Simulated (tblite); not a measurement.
**Geometry relaxation of C2H7F3Si2**

C2H7F3Si2, SMILES C[Si@H](F)[Si](C)(F)F, computed with GFN2-xTB geometry optimisation, gas phase (tblite 0.8.0).

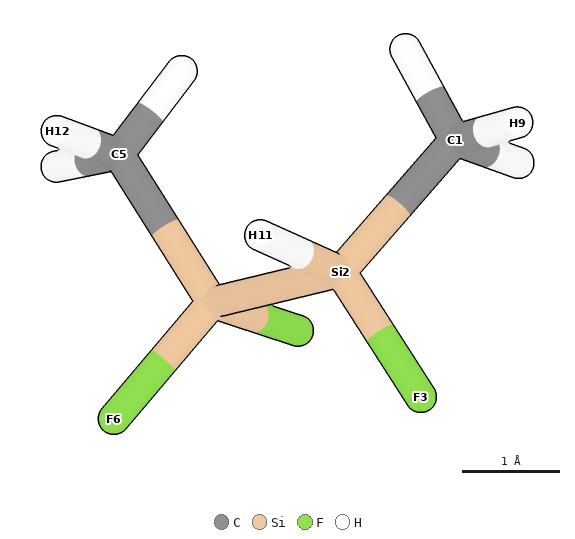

**Figure 1.** The input geometry (stick view, seen at a tilt; atoms are numbered from 1 in the order of the input). Bond lengths as drawn: C–H 1.09 to 1.10 Å, C–Si 1.85 to 1.86 Å, F–Si 1.59 to 1.61 Å, H–Si 1.48 Å and Si–Si 2.32 Å.

**Input file**
```
{"job": {"xc": "GFN2-xTB", "basis": "xTB", "kind": "relax"}, "charge": 0, "multiplicity": 1}
C     -2.006900     0.275500     0.506400
Si    -0.941800     0.394100    -1.001600
F     -1.746100    -0.222900    -2.229000
Si     1.033900    -0.751100    -0.597400
C      1.932300     0.056000     0.813400
F      1.995100    -0.754000    -1.873600
F      0.745800    -2.276600    -0.167800
H     -1.521800     0.720800     1.388300
H     -2.951400     0.811600     0.351300
H     -2.267300    -0.762100     0.749300
H     -0.655100     1.821200    -1.284600
H      2.175900     1.094300     0.570700
H      1.330800     0.056400     1.733000
H      2.875900    -0.463700     1.019200
```

The first line tells a small driver script what to run in tblite; the rest is the geometry in Å.

Machine: 1 CPU thread, shared host.

Run as:
```bash
OMP_NUM_THREADS=1 python <driver script> task.json out
```

**The program's output**
```
step      E/eV     max force
  0    -698.76814    1.539
  1    -698.83788    0.401
  2    -698.84803    0.307
  3    -698.85851    0.353
  4    -698.87270    0.536
  5    -698.88662    0.457
  6    -698.89782    0.241
  7    -698.90573    0.226
  8    -698.91031    0.181
  9    -698.91206    0.140
 10    -698.91293    0.062
 11    -698.91356    0.059
 12    -698.91416    0.080
 13    -698.91478    0.095
 14    -698.91532    0.067
 15    -698.91583    0.064
 16    -698.91654    0.081
 17    -698.91778    0.123
 18    -698.91969    0.171
 19    -698.92179    0.153
 20    -698.92331    0.084
 21    -698.92446    0.084
 22    -698.92571    0.112
 23    -698.92714    0.137
 24    -698.92843    0.103
 25    -698.92928    0.068
 26    -698.92989    0.072
 27    -698.93064    0.099
 28    -698.93162    0.101
 29    -698.93246    0.078
 30    -698.93287    0.037
 31    -698.93287    0.037
 32    -698.93297    0.035
 33    -698.93324    0.030
 34    -698.93334    0.029
 35    -698.93362    0.040
 36    -698.93377    0.031
 37    -698.93389    0.028
 38    -698.93398    0.026
 39    -698.93409    0.028
 40    -698.93418    0.026
 41    -698.93424    0.018
 42    -698.93430    0.019
 43    -698.93438    0.021
 44    -698.93448    0.031
 45    -698.93457    0.029
 46    -698.93463    0.019
 47    -698.93467    0.018
 48    -698.93473    0.020
 49    -698.93479    0.024
 50    -698.93484    0.021
 51    -698.93488    0.016
 52    -698.93492    0.018
 53    -698.93498    0.021
 54    -698.93506    0.033
 55    -698.93515    0.032
 56    -698.93520    0.017
 57    -698.93524    0.017
 58    -698.93527    0.016
 59    -698.93532    0.018
 60    -698.93536    0.013
 61    -698.93537    0.009
 62    -698.93539    0.009
 63    -698.93540    0.011
 64    -698.93542    0.010
 65    -698.93544    0.010
 66    -698.93545    0.009
 67    -698.93547    0.014
 68    -698.93548    0.014
 69    -698.93550    0.013
 70    -698.93552    0.013
 71    -698.93554    0.012
 72    -698.93556    0.020
 73    -698.93559    0.019
 74    -698.93561    0.016
 75    -698.93564    0.014
 76    -698.93567    0.022
 77    -698.93572    0.034
 78    -698.93579    0.036
 79    -698.93583    0.022
 80    -698.93586    0.010
 81    -698.93588    0.013
 82    -698.93590    0.018
 83    -698.93592    0.014
 84    -698.93593    0.007
 85    -698.93593    0.006
 86    -698.93594    0.008
 87    -698.93595    0.012
 88    -698.93596    0.011
 89    -698.93597    0.007
 90    -698.93598    0.005
 91    -698.93598    0.005
 92    -698.93598    0.004
```

**Trajectory as extended XYZ (Å, eV, eV/Å), 12 frames, from step=0 to step=92**
```
14
Properties=species:S:1:pos:R:3:forces:R:3 step=0 energy=-698.76814
C    -2.0069    0.2755    0.5064   -0.8340   0.0660   0.9730
Si   -0.9418    0.3941   -1.0016    1.5120   0.2850  -0.0490
F    -1.7461   -0.2229   -2.2290   -0.3630  -0.1120  -0.5410
Si    1.0339   -0.7511   -0.5974   -1.2460   0.3270  -0.1990
C     1.9323    0.0560    0.8134    0.5320   0.2400   0.6460
F     1.9951   -0.7540   -1.8736    0.2260  -0.3050  -0.1650
F     0.7458   -2.2766   -0.1678    0.2520  -0.0790  -0.2140
H    -1.5218    0.7208    1.3883   -0.2350  -0.2340  -0.3490
H    -2.9514    0.8116    0.3513    0.1980  -0.1460   0.1400
H    -2.2673   -0.7621    0.7493    0.0980   0.2920  -0.0070
H    -0.6551    1.8212   -1.2846   -0.2020  -0.3000  -0.1410
H     2.1759    1.0943    0.5707   -0.0290  -0.2250   0.1440
H     1.3308    0.0564    1.7330    0.3090  -0.0020  -0.3280
H     2.8759   -0.4637    1.0192   -0.2190   0.1910   0.0910
14
Properties=species:S:1:pos:R:3:forces:R:3 step=8 energy=-698.91031
C    -2.0469    0.2855    0.5252   -0.0610  -0.0050   0.1010
Si   -0.9371    0.4134   -0.9975    0.1770   0.0190  -0.0340
F    -1.7513   -0.1730   -2.2611   -0.0370  -0.0110  -0.0170
Si    1.0076   -0.7225   -0.5883   -0.0540  -0.0170  -0.0490
C     1.9651    0.0652    0.8313    0.0360   0.0280   0.1020
F     1.9909   -0.8659   -1.8492    0.0480   0.0330  -0.0770
F     0.8234   -2.2870   -0.2622   -0.0240  -0.0410   0.0350
H    -1.5618    0.7076    1.3999    0.0020   0.0640   0.0140
H    -2.9855    0.8118    0.3853   -0.0450  -0.0140   0.0000
H    -2.2756   -0.7495    0.7652   -0.0640  -0.0370  -0.0410
H    -0.7039    1.8092   -1.3730   -0.0560  -0.0100  -0.0430
H     2.2058    1.1009    0.6107    0.0540   0.0000   0.0070
H     1.3762    0.0599    1.7429   -0.0160   0.0060   0.0590
H     2.8924   -0.4560    1.0487    0.0400  -0.0170  -0.0570
14
Properties=species:S:1:pos:R:3:forces:R:3 step=16 energy=-698.91654
C    -2.0549    0.2883    0.5260   -0.0470   0.0030   0.0390
Si   -0.9298    0.4160   -0.9913    0.0350   0.0160  -0.0400
F    -1.7539   -0.1708   -2.2502   -0.0200  -0.0570  -0.0170
Si    1.0177   -0.7227   -0.5880   -0.0700   0.0370  -0.0070
C     1.9753    0.0606    0.8393    0.0530   0.0140   0.0280
F     1.9966   -0.8570   -1.8567   -0.0070   0.0180   0.0190
F     0.8238   -2.2870   -0.2594    0.0080   0.0190  -0.0020
H    -1.5809    0.7180    1.4029    0.0040   0.0000   0.0300
H    -2.9973    0.8064    0.3828   -0.0350   0.0450  -0.0570
H    -2.2933   -0.7469    0.7557    0.0160  -0.0400   0.0090
H    -0.7313    1.8065   -1.4021    0.0030   0.0060   0.0080
H     2.2285    1.0941    0.6241    0.0140   0.0270  -0.0250
H     1.3950    0.0589    1.7576    0.0050  -0.0360   0.0040
H     2.9040   -0.4650    1.0371    0.0390  -0.0510   0.0080
14
Properties=species:S:1:pos:R:3:forces:R:3 step=25 energy=-698.92928
C    -2.1012    0.3061    0.5142   -0.0470   0.0050  -0.0010
Si   -0.9503    0.4286   -0.9887   -0.0160  -0.0050   0.0380
F    -1.7669   -0.2573   -2.2055    0.0390  -0.0040   0.0050
Si    1.0187   -0.6665   -0.5590   -0.0110  -0.0070  -0.0170
C     2.0498    0.0353    0.8584    0.0220   0.0190   0.0040
F     1.9829   -0.7796   -1.8409   -0.0040   0.0100  -0.0380
F     0.8246   -2.2351   -0.2519   -0.0180  -0.0230  -0.0160
H    -1.6776    0.7412    1.4153    0.0280   0.0000  -0.0620
H    -3.0410    0.8139    0.3182   -0.0290   0.0130   0.0070
H    -2.3381   -0.7335    0.7324    0.0110   0.0080   0.0080
H    -0.8057    1.8047   -1.4701    0.0130  -0.0430   0.0250
H     2.3380    1.0633    0.6632   -0.0110   0.0390   0.0370
H     1.5012    0.0127    1.7954    0.0370   0.0250   0.0100
H     2.9650   -0.5343    0.9968   -0.0150  -0.0360  -0.0010
14
Properties=species:S:1:pos:R:3:forces:R:3 step=33 energy=-698.93324
C    -2.1282    0.3126    0.5060   -0.0060  -0.0020   0.0050
Si   -0.9599    0.4223   -0.9820   -0.0140   0.0140   0.0030
F    -1.7527   -0.2943   -2.1960    0.0250   0.0080  -0.0140
Si    1.0205   -0.6482   -0.5487   -0.0210   0.0010  -0.0090
C     2.0747    0.0320    0.8648    0.0140  -0.0010   0.0120
F     1.9672   -0.7504   -1.8454    0.0020   0.0140  -0.0110
F     0.8197   -2.2203   -0.2623    0.0070  -0.0150   0.0030
H    -1.6987    0.7568    1.3992   -0.0100   0.0030  -0.0120
H    -3.0694    0.8179    0.3065    0.0110  -0.0060   0.0000
H    -2.3584   -0.7266    0.7322   -0.0120   0.0150   0.0220
H    -0.8168    1.7933   -1.4757    0.0000  -0.0260   0.0070
H     2.3767    1.0598    0.6884   -0.0030   0.0030  -0.0140
H     1.5459    0.0051    1.8128   -0.0060  -0.0060   0.0030
H     2.9789   -0.5605    0.9782    0.0130  -0.0020   0.0040
14
Properties=species:S:1:pos:R:3:forces:R:3 step=41 energy=-698.93424
C    -2.1338    0.3120    0.5089    0.0010   0.0060  -0.0070
Si   -0.9627    0.4171   -0.9778    0.0120  -0.0020  -0.0080
F    -1.7357   -0.2900   -2.2097   -0.0060  -0.0080   0.0050
Si    1.0189   -0.6527   -0.5479    0.0070   0.0010   0.0110
C     2.0766    0.0283    0.8634    0.0040   0.0070   0.0120
F     1.9625   -0.7380   -1.8484   -0.0060  -0.0020  -0.0010
F     0.8266   -2.2264   -0.2636    0.0100  -0.0060  -0.0120
H    -1.7023    0.7654    1.3964   -0.0090   0.0080  -0.0040
H    -3.0723    0.8189    0.3038   -0.0060  -0.0040   0.0020
H    -2.3679   -0.7228    0.7498   -0.0020   0.0090  -0.0010
H    -0.8160    1.7869   -1.4718    0.0010  -0.0040   0.0180
H     2.3735    1.0569    0.6825    0.0030   0.0030  -0.0060
H     1.5481    0.0032    1.8116   -0.0050  -0.0040   0.0060
H     2.9838   -0.5592    0.9805   -0.0030  -0.0040  -0.0140
14
Properties=species:S:1:pos:R:3:forces:R:3 step=50 energy=-698.93484
C    -2.1406    0.3161    0.5075   -0.0050   0.0010   0.0020
Si   -0.9635    0.4099   -0.9734    0.0180   0.0070  -0.0090
F    -1.7290   -0.2952   -2.2107   -0.0100   0.0010   0.0060
Si    1.0185   -0.6576   -0.5447    0.0140  -0.0050   0.0030
C     2.0776    0.0268    0.8642    0.0050   0.0000   0.0010
F     1.9560   -0.7302   -1.8503    0.0060   0.0080  -0.0070
F     0.8446   -2.2359   -0.2752   -0.0030  -0.0040   0.0050
H    -1.7122    0.7824    1.3895   -0.0110   0.0020   0.0090
H    -3.0797    0.8182    0.2945   -0.0090   0.0010  -0.0060
H    -2.3736   -0.7157    0.7600   -0.0020  -0.0040   0.0090
H    -0.8116    1.7837   -1.4534    0.0010   0.0000  -0.0060
H     2.3732    1.0553    0.6794   -0.0050  -0.0030   0.0020
H     1.5535    0.0015    1.8151    0.0030  -0.0020  -0.0070
H     2.9862   -0.5598    0.9754   -0.0030  -0.0020  -0.0010
14
Properties=species:S:1:pos:R:3:forces:R:3 step=58 energy=-698.93527
C    -2.1477    0.3200    0.5073   -0.0050   0.0030   0.0100
Si   -0.9607    0.4075   -0.9664    0.0110   0.0010  -0.0070
F    -1.7336   -0.2973   -2.1994    0.0000   0.0020  -0.0040
Si    1.0229   -0.6627   -0.5458    0.0050   0.0060   0.0080
C     2.0815    0.0223    0.8629    0.0010   0.0020   0.0020
F     1.9579   -0.7187   -1.8544   -0.0030  -0.0020   0.0020
F     0.8600   -2.2431   -0.2813   -0.0040   0.0040  -0.0070
H    -1.7335    0.7991    1.3889    0.0010   0.0120   0.0100
H    -3.0872    0.8138    0.2769   -0.0100   0.0010  -0.0020
H    -2.3782   -0.7093    0.7715    0.0030  -0.0090  -0.0050
H    -0.8050    1.7817   -1.4473   -0.0010  -0.0160  -0.0030
H     2.3716    1.0523    0.6772    0.0060  -0.0070   0.0070
H     1.5591   -0.0045    1.8147    0.0010  -0.0040  -0.0080
H     2.9922   -0.5616    0.9730   -0.0050   0.0070  -0.0040
14
Properties=species:S:1:pos:R:3:forces:R:3 step=66 energy=-698.93545
C    -2.1518    0.3228    0.5091    0.0030   0.0000  -0.0050
Si   -0.9608    0.4057   -0.9628    0.0060   0.0020  -0.0030
F    -1.7346   -0.2982   -2.1961    0.0020  -0.0020   0.0040
Si    1.0250   -0.6621   -0.5453   -0.0020   0.0030  -0.0010
C     2.0851    0.0213    0.8631   -0.0040  -0.0040  -0.0020
F     1.9577   -0.7154   -1.8556   -0.0020   0.0020   0.0000
F     0.8629   -2.2437   -0.2879   -0.0030   0.0050   0.0010
H    -1.7453    0.8096    1.3905    0.0010   0.0020  -0.0060
H    -3.0930    0.8101    0.2701   -0.0020  -0.0080   0.0040
H    -2.3768   -0.7073    0.7762   -0.0030   0.0050   0.0030
H    -0.8014    1.7767   -1.4495   -0.0030   0.0000  -0.0010
H     2.3746    1.0520    0.6809    0.0010  -0.0080   0.0050
H     1.5617   -0.0097    1.8141    0.0070   0.0000   0.0010
H     2.9960   -0.5623    0.9709   -0.0020   0.0040  -0.0010
14
Properties=species:S:1:pos:R:3:forces:R:3 step=75 energy=-698.93564
C    -2.1560    0.3253    0.5085    0.0040   0.0020  -0.0060
Si   -0.9619    0.4073   -0.9613    0.0040  -0.0020  -0.0060
F    -1.7319   -0.3059   -2.1915   -0.0020   0.0010  -0.0030
Si    1.0260   -0.6573   -0.5449   -0.0050   0.0020   0.0050
C     2.0893    0.0172    0.8658    0.0010  -0.0020  -0.0070
F     1.9560   -0.7079   -1.8575   -0.0030   0.0040   0.0110
F     0.8596   -2.2395   -0.2939    0.0030   0.0020   0.0030
H    -1.7549    0.8269    1.3841   -0.0090  -0.0030  -0.0010
H    -3.1030    0.7983    0.2636    0.0060   0.0050  -0.0010
H    -2.3718   -0.7039    0.7866    0.0130   0.0050   0.0030
H    -0.8024    1.7758   -1.4560   -0.0110  -0.0040   0.0050
H     2.3786    1.0490    0.6894   -0.0030  -0.0030   0.0030
H     1.5705   -0.0198    1.8193    0.0050  -0.0040  -0.0100
H     3.0013   -0.5660    0.9656   -0.0030  -0.0020   0.0020
14
Properties=species:S:1:pos:R:3:forces:R:3 step=83 energy=-698.93592
C    -2.1582    0.3304    0.5063    0.0010   0.0000   0.0010
Si   -0.9641    0.4089   -0.9636   -0.0090  -0.0050   0.0100
F    -1.7301   -0.3171   -2.1889   -0.0010   0.0050  -0.0010
Si    1.0245   -0.6508   -0.5413    0.0010  -0.0010  -0.0030
C     2.0957    0.0101    0.8690   -0.0020   0.0000   0.0000
F     1.9536   -0.6925   -1.8546    0.0020  -0.0040   0.0000
F     0.8552   -2.2338   -0.2969    0.0060   0.0000  -0.0020
H    -1.7697    0.8535    1.3750    0.0000   0.0000  -0.0070
H    -3.1129    0.7824    0.2513    0.0060  -0.0040   0.0010
H    -2.3546   -0.6979    0.8018    0.0020   0.0050   0.0000
H    -0.8151    1.7756   -1.4639   -0.0020   0.0040  -0.0050
H     2.3832    1.0438    0.7027   -0.0010   0.0020   0.0010
H     1.5835   -0.0387    1.8250   -0.0010  -0.0010   0.0040
H     3.0084   -0.5742    0.9559    0.0000  -0.0010  -0.0010
14
Properties=species:S:1:pos:R:3:forces:R:3 step=92 energy=-698.93598
C    -2.1584    0.3317    0.5064    0.0000   0.0010   0.0010
Si   -0.9652    0.4091   -0.9639   -0.0020  -0.0020   0.0010
F    -1.7314   -0.3165   -2.1893   -0.0010  -0.0010   0.0000
Si    1.0245   -0.6498   -0.5413    0.0010  -0.0010  -0.0010
C     2.0961    0.0083    0.8704   -0.0010  -0.0010   0.0000
F     1.9544   -0.6911   -1.8541    0.0000   0.0010  -0.0010
F     0.8588   -2.2335   -0.2990   -0.0010   0.0000   0.0000
H    -1.7727    0.8624    1.3715    0.0000   0.0000  -0.0030
H    -3.1153    0.7771    0.2483    0.0020  -0.0020   0.0020
H    -2.3495   -0.6956    0.8084    0.0030   0.0030   0.0000
H    -0.8200    1.7754   -1.4677    0.0030   0.0010   0.0010
H     2.3829    1.0428    0.7076   -0.0020   0.0000   0.0000
H     1.5861   -0.0445    1.8276   -0.0030  -0.0020  -0.0020
H     3.0091   -0.5762    0.9530    0.0000   0.0020   0.0010
```

**Results in brief**

- outcome: converged
- total energy: −698.9360 eV
- wall time: 0.84 s
- peak memory: 0.18 GiB

Hardware used: one thread of Arm Neoverse N1. The machine was shared with other jobs.
